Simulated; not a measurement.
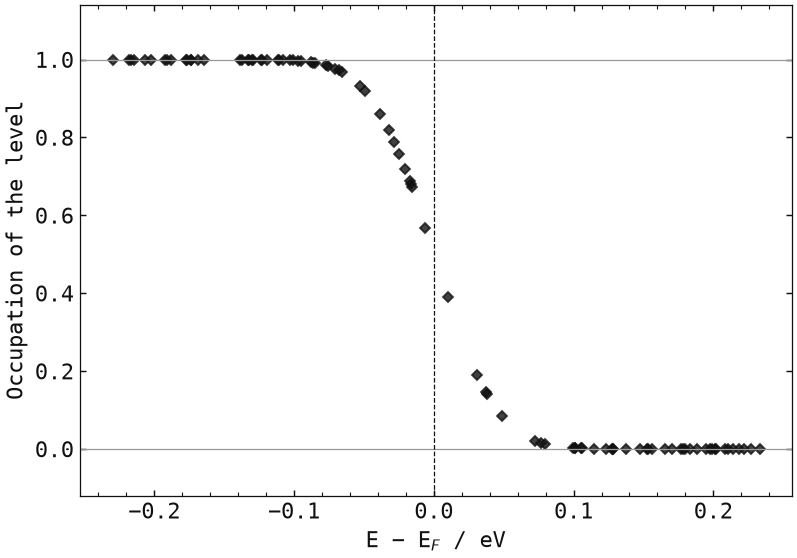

Occupations of the one-electron levels of the k mesh against their energy, from a run on HoC, space group Pm-3m (No. 221), 2 atoms in the cell, with the program.

Name the smearing function and its width.

Answer. Gaussian smearing with a width of 0.05 eV. The occupations stay between 0 and 1 and die off fast, as an error function; the slope at the Fermi level is 1/(√π × width).

Timing: the run behind this (2 atoms in its input) needed 1.8 min on 2 threads of Arm Neoverse V2, with a peak memory of 0.76 GiB. The host was shared, and the program was a development build.
